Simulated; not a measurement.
# Na chain started as a zigzag: one chain at several levels of theory, part 2 of 4

How many channels does the Na chain started as a zigzag carry, and how sure is the answer?

DFT PBE, plane waves, PAW; relaxation of a chain's period (the session's first sound run).

So far. Step 2 (Relaxation of atoms and period, level PBE, cutoff 420 …): The cell's length comes to 4.509 Å with no moment. That is -19 % against the start, more than a small adjustment.

## Step 3: The perfect wire, level PBE, cutoff 420 eV

This step: DFT PBE, plane waves, PAW; channels and complex bands of a perfect chain.

At the relaxed period the Bloch states of the perfect chain are found at each energy: those that move forward count the open channels, and those that decay describe how a disturbance dies away inside the wire itself. An energy step of 0.035 eV is under the 0.039 eV that the program asks for its thermal average at 300 K.

input.yaml reads:

```yaml
crystal:
  lattice:
    - [9.0, 0.0, 0.0]
    - [0.0, 7.5, 0.0]
    - [0.0, 0.0, 4.5085091431]
  atoms:
    - { symbol: Na, position: [0.358966218, 0.5, 0.0] }
    - { symbol: Na, position: [0.641033782, 0.5, 0.5] }
kpoints:
  mp_grid: { grid: [1, 1, 18] }
  band_path: { path: ["Γ", Z], npoints: 60 }
scf:
  occupations: { method: fermi_dirac, width: 0.05 }
hamiltonian:
  xc: pbe
output:
  transmission:
    e_range: [-2, 2]
    de: 0.035
    kmesh: [1, 1]
    reduced_basis: true
    leads: [[0, 0]]
  dos: { projected: true, e_range: [-6, 4] }
  write_potential: true
  write_density: true
  volumetric_format: npy
  elf: true
```

Launch:

```console
$ dft run input.yaml --threads 4 --pin off --max-ram 8192MiB --backend cpu --events-out ev --progress --plain --runs-dir out
```

Numbers of over 12 decimals in the logs are rounded to 6 here.

The program printed:

```text
[...]
Crystal: 2 atoms, lattice volume = 304.324 Å³
Basis set: ecut = 420 eV, 5957 PW (Γ)
Bands: 13, of which v1, the nominal top of the filled ones, is band 9 counted from 1 (8 counted from 0)
Symmetry: 8 space group operations
[...]
k-points: 10 of 18
[...]
SCF iter   1: F=—  HF=-2971.978273 eV  |F-HF|=—  |Δ(HF+E_count)|=         —  Δρ=5.38e-4  dr2=9.29e-3  ethr=1.77e-3  ⟨swp⟩=5.3  Hψ=682  notcnv=0
[...]
SCF iter   6: F=-2971.982976 eV  HF=-2971.982976 eV  |F-HF|=5.56e-8  |Δ(HF+E_count)|=   4.22e-6  Δρ=2.61e-6  dr2=3.78e-8  ethr=5.56e-10  ⟨swp⟩=5.6  Hψ=481  notcnv=0
SCF 1 converged in 6 iterations: F = -2971.982976 eV  dr2 = 3.78e-8
[...]
NSCF: frozen V_eff on 61 k-points
transmission: 6 of 36 steps passed
transmission: 12 of 36 steps passed
[...]
transmission: 36 of 36 steps passed
WARN: The input density's exchange-correlation potential varies sharply where the density is thin. Do not read a vacuum level from v_tot or v_xc, or from such a field of the output density. On a cell that repeats whose density bears no net charge and no dipole along the vacuum's axis use v_es (v_loc + v_h of the components); under efield.dipole_correction with no amplitude use v_es + v_field, which holds any external [...]
SCF converged after 6 iterations
Free energy (F): -2971.982976 eV
[...]
Internal energy: -2971.974044 eV  (E = F + TS)
E sigma→0 (E₀):  -2971.978510 eV
Entropy (-TS):   -0.008933 eV (-4.466 meV/atom)
Fermi energy:    -1.104623 eV
[...]
--- Band table (eV; the first three rows and the last of 10) ---
  k-point 0: bands = [... 5 lower, -27.0266, -27.0263, -27.0091, -2.9642, -0.8916, -0.2494, 0.1590, 1.0915]
  k-point 1: bands = [... 5 lower, -27.0287, -27.0243, -27.0092, -2.9409, -0.8687, -0.2273, 0.1810, 1.1143]
  k-point 2: bands = [... 5 lower, -27.0310, -27.0223, -27.0094, -2.8709, -0.8001, -0.1609, 0.2468, 1.1825]
  k-point 9: bands = [... 5 lower, -27.0396, -27.0134, -27.0134, -1.1010, -1.1010, 0.8918, 0.8918, 1.6352]
--- Transmission ---
  basis      : 595 plane waves across, 6 finite elements along
  points     : 1, standing for a mesh of 1 x 1
  filling    : by the input's occupations and mesh, since the crystals that have channels conduct as metals do. If one of these is a semiconductor, that mesh has misplaced its level
  energies   : 115 from -2.000000 to 1.990000 eV about the Fermi level, 0.035000 eV apart; the leads are filled to 0.000000 eV, and channels, transmission and decay are at -0.005000 eV
  crystal 0  : Na2, at the sites [0, 0], period 4.5085 Å: whole cells are its period
    offset         : up to 0.0000 Å between an atom of the period and one for which it stands
    filled         : 3.8 meV under the level at which it is neutral
    channels       : 1.000000e0 a spin
    conductance    : 1.1482e14 S/m² at 300 K; may be off by some 0.0 % by where its bands' edges are placed, 0.0 % from the distance to neutral
```

Wall time 16 s (4 threads of Arm Neoverse V2, shared host); peak memory 0.54 GiB; 53 s of CPU time.

Numbers from this step:

- energy at zero smearing: -2971.9785 eV
- channels at the energy nearest the Fermi level, one spin: 1
- conductance of the lead as this run defines it: 1.000 G₀
- band gap: 0 eV

The open channels of the lead, one spin by energy, zero at the Fermi level:

```
energy (eV)  open channels of the lead, one spin
    -2.0000                                    0
    -1.7550                                    1
    -1.5100                                    1
    -1.2650                                    1
    -0.9850                                    1
    -0.7400                                    1
    -0.4950                                    1
    -0.2500                                    1
    -0.0050                                    1
     0.2400                                    2
     0.4850                                    2
     0.7650                                    2
     1.0100                                    3
     1.2550                                    3
     1.5000                                    4
     1.7450                                    4
```

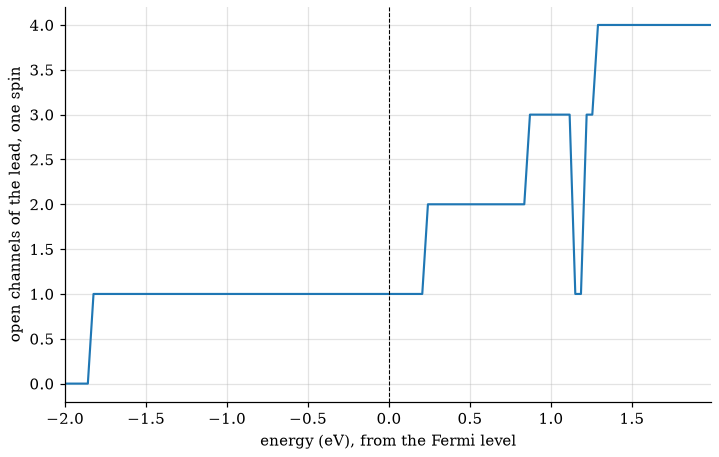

Open channels of the lead, one spin against energy.

The slowest values at each energy, most degenerate partners merged, listed up to 1.5 1/Å. Table of Im kz of the slowest decaying states by energy, zero at the Fermi level:

```
energy (eV)  decay 1 (Å⁻¹)  decay 2 (Å⁻¹)  decay 3 (Å⁻¹)  decay 4 (Å⁻¹)
     -2.000          0.190          0.754          0.876          0.945
     -1.510          0.667          0.797          0.871          0.980
     -0.985          0.557          0.704          0.784          0.909
     -0.495          0.429          0.603          0.693          0.836
     -0.005          0.239          0.482          0.589          0.757
      0.485          0.316          0.461          0.668          0.863
      1.010          0.263          0.557          0.776          0.868
      1.500          0.427          0.685          0.790          0.819
```

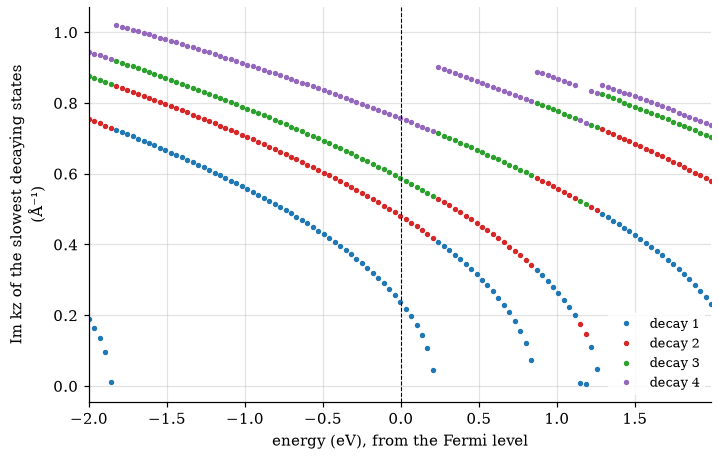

Im kz of the slowest decaying states against energy.

Electronic bands along the path, in eV, zero at the Fermi level:

```
point  band 9  band 10  band 11  band 12  band 13
    Γ   -1.86     0.21     0.86     1.26     2.20
    Z    0.00     0.00     2.00     2.00     2.74
```

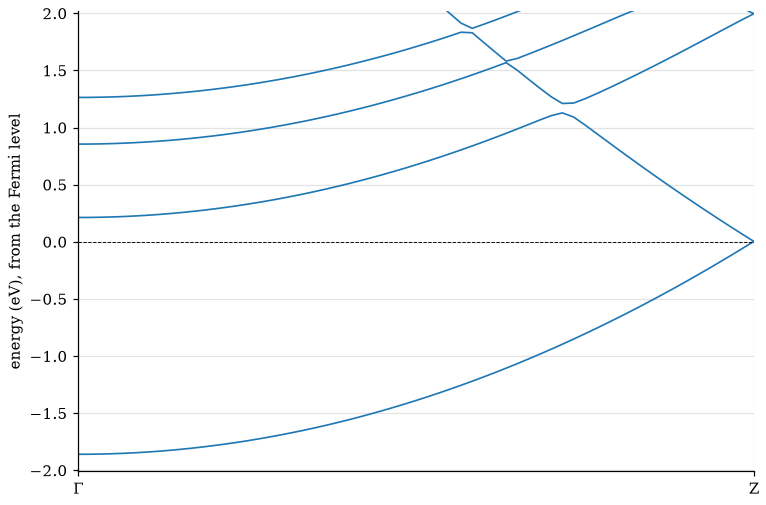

Electronic bands along the path.

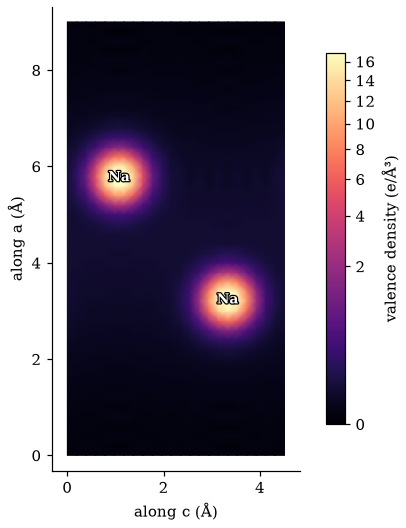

Valence density in the ca plane at fractional y = 0.500, with atoms of Na within 0.2 Å of it. It is the smooth field of the valence electrons, not physical close to the nuclei. The map starts off the cell's origin, so that atoms lie inside it. The colour scale is stretched toward low values.

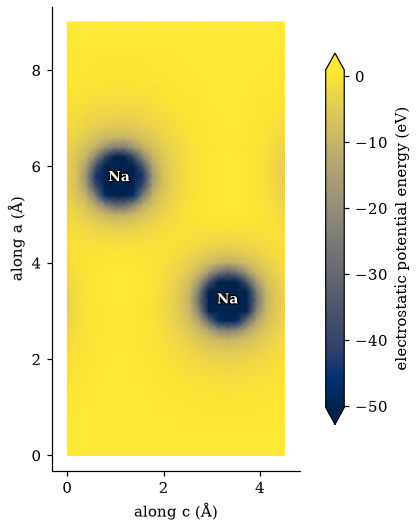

Electrostatic potential energy in the ca plane at fractional y = 0.500, with atoms of Na within 0.2 Å of it. With pseudopotentials it is smooth inside the atoms' cores, unlike the true potential. The map starts off the cell's origin, so that atoms lie inside it.

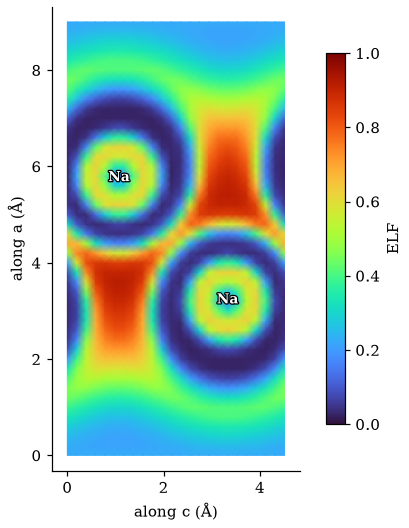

ELF in the ca plane at fractional y = 0.500, with atoms of Na within 0.2 Å of it. It is the smooth field of the valence electrons, not physical close to the nuclei. The map starts off the cell's origin, so that atoms lie inside it.

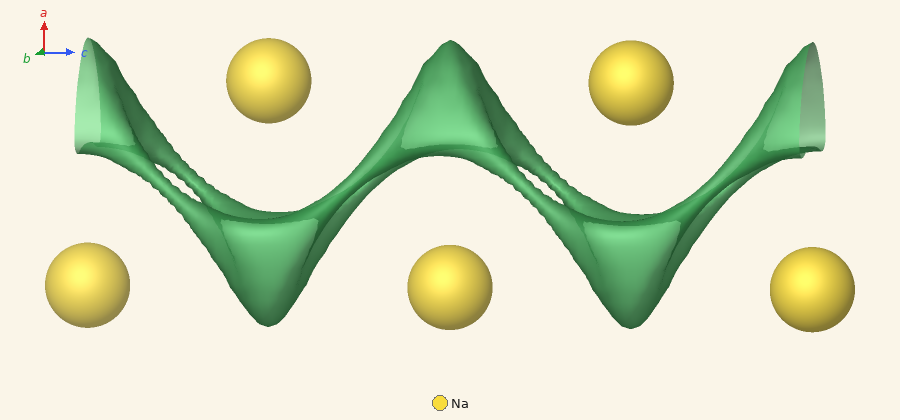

Surface of ELF = 0.84. 1×1×2 cells are drawn.

By hand: the program gives 1.1482 × 10^14 S/m² over the cell's cross-section of 67.50 Å² = 6.750 × 10^-19 m², so one cell conducts 7.750 × 10^-5 S. Divided by G0 = 2e²/h = 7.748 × 10^-5 S this is 1.00 G0, a resistance of 12.9 kΩ.

At the computed energy nearest the Fermi level there are 1 channel a spin, and the thermal average gives 1.00 G₀.

## Step 4: Relaxation of atoms and period

This step: DFT LDA, plane waves, PAW; relaxation of a chain's period.

The relaxation is repeated under another functional. LDA has no gradient terms and tends to overbind, so it marks the short end of the likely bond lengths.

input.yaml reads:

```yaml
crystal:
  lattice:
    - [9.0, 0.0, 0.0]
    - [0.0, 7.5, 0.0]
    - [0.0, 0.0, 5.5696334158]
  atoms:
    - { symbol: Na, position: [0.417738149, 0.5, 0.0], spin: 0.5 }
    - { symbol: Na, position: [0.582261851, 0.5, 0.5], spin: 0.5 }
magnetization:
  spin_polarized: true
kpoints:
  mp_grid: { grid: [1, 1, 15] }
scf:
  occupations: { method: fermi_dirac, width: 0.05 }
hamiltonian:
  xc: lda
relax:
  cell: { fix: [a, b, alpha, beta, gamma] }
  max_steps: 60
```

The program printed:

```text
[...]
Crystal: 2 atoms, lattice volume = 375.950 Å³
Basis set: ecut = 420 eV, 7369 PW (Γ)
Bands: 14, of which v1, the nominal top of the filled ones, is band 9 counted from 1 (8 counted from 0)
Symmetry: 8 space group operations
[...]
k-points: 8 of 15
[...]
Starting moments: Σ|m| = 1 μB on 2 of 2 sites
[...]
0.000000       0.000000      -0.007755
  P = ⅓ Tr σ = -0.2888 GPa (-2.888 kbar)
--- Relaxed structure (7 steps of the walk, 7 accepted, 1 SCFs on fresh bases) ---
[...]
cell:  # Å, volume = 294.5761 Å³
    - [9.0, 0.0, 0.0]
    - [0.0, 7.5, 0.0]
    - [0.0, 0.0, 4.364090]
  atoms:
    - { symbol: Na, position: [0.363444, 0.500000, 0.0] }
    - { symbol: Na, position: [0.636556, 0.500000, 0.500000] }
[key lines of the parts left out:]
SCF converged after 5 iterations
Magnetization: -0.0000 μB (9.0000 up, 9.0000 down)
Free energy (F): -2932.226308 eV
Fermi energy:    -1.205553 eV
```

The job ended after 7.9 s (4 threads; peak memory 0.49 GiB).

Step by step:

```
step  energy less that of the first step (eV)  largest force component (eV/Å)  pressure (GPa)  volume (Å³)
   1                                   0.0000                          0.1375           -0.14       375.95
   2                                  -0.0112                          0.1213           -0.17       373.60
   3                                  -0.0505                          0.0212           -0.28       361.61
   4                                  -0.0802                          0.0068           -0.31       342.81
   5                                  -0.1042                          0.0107           -0.32       324.83
   6                                  -0.1206                          0.0036           -0.31       306.80
   7                                  -0.1245                          0.0021           -0.29       294.58
  8*                                  -0.1243                          0.0021           -0.29       294.58
```

Relaxation steps marked * repeat the geometry before them on a plane-wave basis chosen anew for their cell, so energy and pressure can jump there.

The run keeps the 8 symmetry operations that it works with, so distortions that break them were not tested.

```
cell as run  before  after   change
      c (Å)   5.570  4.364  -21.6 %
```

The atoms that moved most (Å, along periodic axes as changes of fractional coordinates times the final cell, across vacuum about the mean position):

```
atom      dx     dy     dz  length
 Na1  -0.489  0.000  0.000   0.489
 Na2   0.489  0.000  0.000   0.489
```

The relaxed structure:

```cif
data_structure
_symmetry_space_group_name_H-M 'P 1'
_symmetry_Int_Tables_number 1
_cell_length_a 9.0000
_cell_length_b 7.5000
_cell_length_c 4.3641
_cell_angle_alpha 90.000
_cell_angle_beta 90.000
_cell_angle_gamma 90.000
_cell_volume 294.58
loop_
_atom_site_label
_atom_site_type_symbol
_atom_site_fract_x
_atom_site_fract_y
_atom_site_fract_z
_atom_site_occupancy
Na1 Na 0.36344 0.50000 0.00000 1
Na2 Na 0.63656 0.50000 0.50000 1
```

The cell's length comes to 4.364 Å, -3.2 % against the first run, with no moment. That is -22 % against the start, more than a small adjustment.

The cell shrank by 21.6 % in its periodic edges. From the first step to the last the energy fell by 0.124 eV, across changes of basis, and the largest move was 0.49 Å (Na1 and 1 other atom alike).

## Step 5: The perfect wire, level LDA, cutoff 420 eV

This step: DFT LDA, plane waves, PAW; channels and complex bands of a perfect chain.

The channels are counted again under LDA, at the period that it gave.

input.yaml reads:

```yaml
crystal:
  lattice:
    - [9.0, 0.0, 0.0]
    - [0.0, 7.5, 0.0]
    - [0.0, 0.0, 4.364090072]
  atoms:
    - { symbol: Na, position: [0.363444052, 0.5, 0.0] }
    - { symbol: Na, position: [0.636555948, 0.5, 0.5] }
kpoints:
  mp_grid: { grid: [1, 1, 19] }
  band_path: { path: ["Γ", Z], npoints: 60 }
scf:
  occupations: { method: fermi_dirac, width: 0.05 }
hamiltonian:
  xc: lda
output:
  transmission:
    e_range: [-2, 2]
    de: 0.035
    kmesh: [1, 1]
    reduced_basis: true
    leads: [[0, 0]]
  dos: { projected: true, e_range: [-6, 4] }
```

The program printed:

```text
[...]
Crystal: 2 atoms, lattice volume = 294.576 Å³
Basis set: ecut = 420 eV, 5797 PW (Γ)
Bands: 13, of which v1, the nominal top of the filled ones, is band 9 counted from 1 (8 counted from 0)
Symmetry: 8 space group operations
[...]
k-points: 10 of 19
[...]
k-point 9: bands = [... 5 lower, -27.1501, -27.1239, -27.1232, -1.3385, -0.9275, 0.7124, 1.0286, 1.5201]
--- Transmission ---
  basis      : 595 plane waves across, 6 finite elements along
  points     : 1, standing for a mesh of 1 x 1
[...]
crystal 0  : Na2, at the sites [0, 0], period 4.3641 Å: whole cells are its period
[...]
filled         : 47.5 meV under the level at which it is neutral
    channels       : 1.000000e0 a spin
[...]
[key lines of the parts left out:]
SCF converged after 7 iterations
Free energy (F): -2932.224482 eV
Fermi energy:    -1.188425 eV
```

The job ended after 14 s (4 threads; peak memory 0.52 GiB; 49 s of CPU time).

The open channels of the lead, one spin by energy, zero at the Fermi level:

```
energy (eV)  open channels of the lead, one spin
     -2.000                                    0
     -1.510                                    1
     -0.985                                    1
     -0.495                                    1
     -0.005                                    1
      0.485                                    2
      1.010                                    3
      1.500                                    4
```

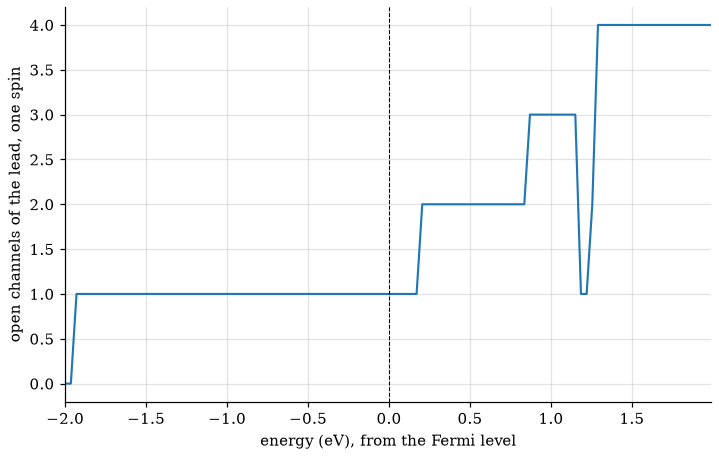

Open channels of the lead, one spin against energy.

At the computed energy nearest the Fermi level there are 1 channel a spin, and the thermal average gives 1.00 G₀.

## Step 6: The relaxed wire

This step: DFT PBEsol, plane waves, PAW; relaxation of a chain's period.

The relaxation is repeated under another functional. PBEsol weakens PBE's gradient terms and usually lands between LDA and PBE.

input.yaml reads:

```yaml
crystal:
  lattice:
    - [9.0, 0.0, 0.0]
    - [0.0, 7.5, 0.0]
    - [0.0, 0.0, 5.5696334158]
  atoms:
    - { symbol: Na, position: [0.417738149, 0.5, 0.0], spin: 0.5 }
    - { symbol: Na, position: [0.582261851, 0.5, 0.5], spin: 0.5 }
magnetization:
  spin_polarized: true
kpoints:
  mp_grid: { grid: [1, 1, 15] }
scf:
  occupations: { method: fermi_dirac, width: 0.05 }
hamiltonian:
  xc: pbesol
relax:
  cell: { fix: [a, b, alpha, beta, gamma] }
  max_steps: 60
```

The program printed:

```text
[...]
Crystal: 2 atoms, lattice volume = 375.950 Å³
Basis set: ecut = 420 eV, 7369 PW (Γ), exchange–correlation on 128×108×80 points (8 copies of the dense FFT grid, shifted against one another)
Bands: 14, of which v1, the nominal top of the filled ones, is band 9 counted from 1 (8 counted from 0)
Symmetry: 8 space group operations
[...]
0.000000      -0.000000      -0.004105
  P = ⅓ Tr σ = -0.3089 GPa (-3.089 kbar)
--- Relaxed structure (7 steps of the walk, 7 accepted, 1 SCFs on fresh bases) ---
[...]
cell:  # Å, volume = 300.1353 Å³
    - [9.0, 0.0, 0.0]
    - [0.0, 7.5, 0.0]
    - [0.0, 0.0, 4.446449]
  atoms:
    - { symbol: Na, position: [0.356806, 0.500000, 0.0] }
    - { symbol: Na, position: [0.643194, 0.500000, 0.5] }
[key lines of the parts left out:]
SCF converged after 6 iterations
Magnetization: 0.0000 μB (9.0000 up, 9.0000 down)
Free energy (F): -2950.805675 eV
Fermi energy:    -1.103262 eV
```

The job ended after 11 s (4 threads; peak memory 0.54 GiB; 40 s of CPU time).

Relaxation path:

```
step  energy less that of the first step (eV)  largest force component (eV/Å)  pressure (GPa)  volume (Å³)
   1                                   0.0000                          0.2118           -0.09       375.95
   2                                  -0.0217                          0.1840           -0.12       373.95
   3                                  -0.0740                          0.0630           -0.25       366.78
   4                                  -0.1089                          0.0033           -0.32       347.99
   5                                  -0.1330                          0.0246           -0.36       329.70
   6                                  -0.1493                          0.0257           -0.35       311.38
   7                                  -0.1534                          0.0006           -0.31       300.14
  8*                                  -0.1530                          0.0006           -0.31       300.14
```

Relaxation steps marked * repeat the geometry before them on a plane-wave basis chosen anew for their cell, so energy and pressure can jump there.

The run keeps the 8 symmetry operations that it works with, so distortions that break them were not tested.

```
cell as run  before  after   change
      c (Å)   5.570  4.446  -20.2 %
```

The atoms that moved most (Å, along periodic axes as changes of fractional coordinates times the final cell, across vacuum about the mean position):

```
atom      dx     dy     dz  length
 Na1  -0.548  0.000  0.000   0.548
 Na2   0.548  0.000  0.000   0.548
```

The relaxed structure:

```
Na
1.0
     9.00000    0.00000    0.00000
     0.00000    7.50000    0.00000
     0.00000    0.00000    4.44645
Na
2
Direct
  0.35681 0.50000 0.00000
  0.64319 0.50000 0.50000
```

The cell's length comes to 4.446 Å, -1.4 % against the first run, with no moment. That is -20 % against the start, more than a small adjustment.

The cell shrank by 20.2 % in its periodic edges. From the first step to the last the energy fell by 0.153 eV, across changes of basis, and the largest move was 0.55 Å (Na1 and 1 other atom alike).

## Step 7: The perfect wire, level PBEsol, cutoff 420 eV

This step: DFT PBEsol, plane waves, PAW; channels and complex bands of a perfect chain.

The channels are counted again under PBEsol, at the period that it gave.

input.yaml reads:

```yaml
crystal:
  lattice:
    - [9.0, 0.0, 0.0]
    - [0.0, 7.5, 0.0]
    - [0.0, 0.0, 4.4464491489]
  atoms:
    - { symbol: Na, position: [0.356805816, 0.5, 0.0] }
    - { symbol: Na, position: [0.643194184, 0.5, 0.5] }
kpoints:
  mp_grid: { grid: [1, 1, 18] }
  band_path: { path: ["Γ", Z], npoints: 60 }
scf:
  occupations: { method: fermi_dirac, width: 0.05 }
hamiltonian:
  xc: pbesol
output:
  transmission:
    e_range: [-2, 2]
    de: 0.035
    kmesh: [1, 1]
    reduced_basis: true
    leads: [[0, 0]]
  dos: { projected: true, e_range: [-6, 4] }
```

The program printed:

```text
[...]
Crystal: 2 atoms, lattice volume = 300.135 Å³
Basis set: ecut = 420 eV, 5889 PW (Γ)
Bands: 13, of which v1, the nominal top of the filled ones, is band 9 counted from 1 (8 counted from 0)
Symmetry: 8 space group operations
[...]
k-points: 10 of 18
[...]
k-point 9: bands = [... 5 lower, -26.9762, -26.9508, -26.9508, -1.0587, -1.0587, 0.9428, 0.9428, 1.5893]
--- Transmission ---
  basis      : 595 plane waves across, 6 finite elements along
  points     : 1, standing for a mesh of 1 x 1
[...]
crystal 0  : Na2, at the sites [0, 0], period 4.4464 Å: whole cells are its period
[...]
filled         : 7.9 meV under the level at which it is neutral
    channels       : 1.000000e0 a spin
[...]
[key lines of the parts left out:]
SCF converged after 6 iterations
Free energy (F): -2950.800072 eV
Fermi energy:    -1.067008 eV
```

Elapsed: 16 s, on 4 threads; peak memory 0.54 GiB.

Table of open channels of the lead, one spin by energy, zero at the Fermi level:

(Unchanged from step 5.)

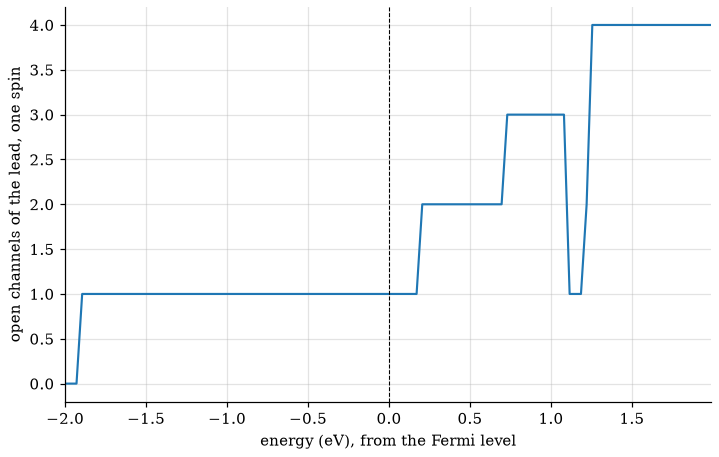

Open channels of the lead, one spin against energy.

At the computed energy nearest the Fermi level there are 1 channel a spin, and the thermal average gives 1.00 G₀.

(Continued in part 3 of 4.)

[Logs are printed without paths, hosts, clocks, repeated set-up lines and the standing remarks that a program may print on its own settings, such as how far it seeks lower states.]

[Hosts, paths, dates, database ids (printed as entryN), source tags and the programs' standing remarks are cut or masked in the printed files.]
